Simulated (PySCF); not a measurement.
C₂H₉BO₃Si₂

The calculation's input:

```
{"job": {"kind": "uv", "xc": "CAM-B3LYP", "basis": "def2-SVPD", "nstates": 8, "ntriplets": 3}, "charge": 0, "multiplicity": 1}
O      2.334322     1.365731     1.267190
B      2.203926     0.397322     0.319344
O      3.291657    -0.363481     0.072414
Si     0.538523     0.096227    -0.681418
C     -0.604210    -1.383023    -0.217964
C     -1.616474    -0.891842     0.828732
Si    -1.921468     0.958657     0.491886
O     -0.483823     1.319388    -0.190203
H      1.557965     1.904582     1.414585
H      4.059734    -0.134405     0.602569
H      0.533440     0.204643    -2.150966
H     -0.071370    -2.262860     0.144409
H     -1.145377    -1.696158    -1.111836
H     -2.517116    -1.505415     0.814582
H     -1.184199    -1.004547     1.825769
H     -2.980127     1.216056    -0.479097
H     -2.002401     1.791156     1.689556
```

Launched as:

```sh
OMP_NUM_THREADS=1 python probes_run.py task.json out
```

Geometry: GFN2-xTB.

Computed with CAM-B3LYP/def2-SVPD, SCF density, gas phase (PySCF).

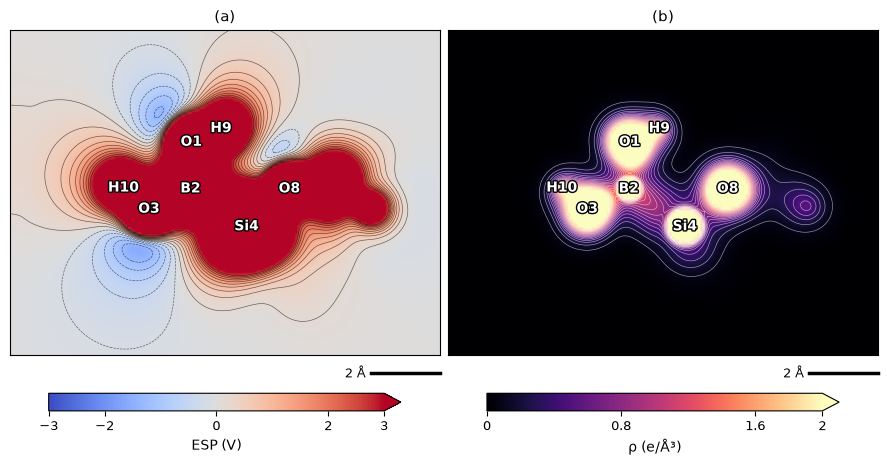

Figure 1. (a) electrostatic potential; (b) total electron density on the plane of atoms B2, O3 and H10.

**Read the bonding off the picture.**

Atoms in the plane: O, B, Si and H. B–O (1.35 Å): the density is about 2.2 e/Å³ at the midpoint. Si–B (1.97 Å): the density is about 0.9 e/Å³ at the midpoint. O–H (0.96 Å): ρ at the midpoint is about 3.8 e/Å³. In this plane, outside the dense part of the molecule, the potential is most negative (−1.6 V) near O3.

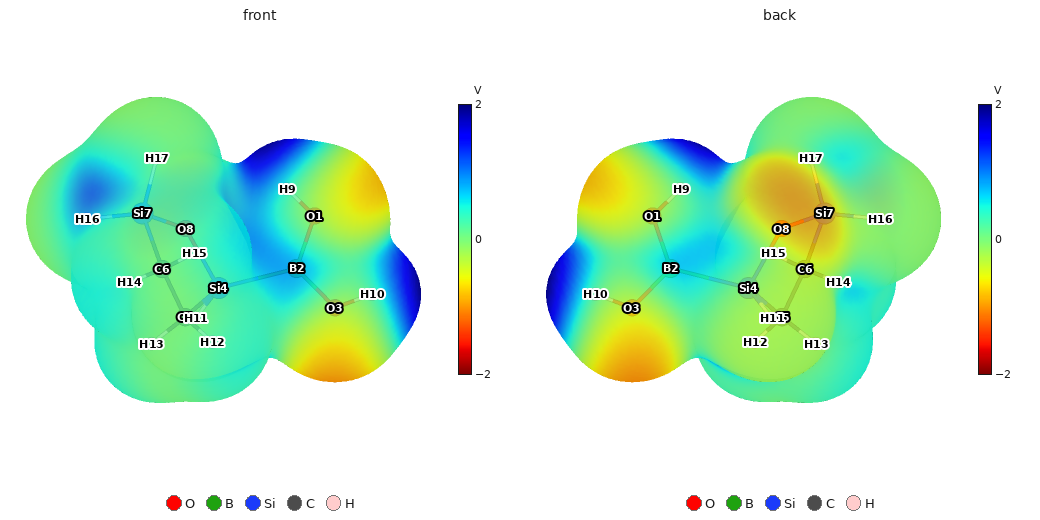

Figure 2. The molecular electrostatic potential painted on the density surface at 0.001 e/bohr³, seen from the front and from behind; the colour scale runs from red (negative) to blue (positive).

**Describe the electrostatic potential map.**

The most negative region (about −1.0 V, or −23 kcal/mol for a unit charge) lies over O3 and O8, the most positive (about +1.9 V, or +44 kcal/mol for a unit charge) over H9 and H10.

**How polar is the molecule by this calculation?**

Its dipole moment is 1.37 D.

Cost: the TDDFT CAM-B3LYP/def2-SVPD run behind this (17 atoms in its input) took 86 s (wall time) on one thread of Arm Neoverse V2, with a peak memory of 1.1 GiB. The host was shared, so the time is rough.
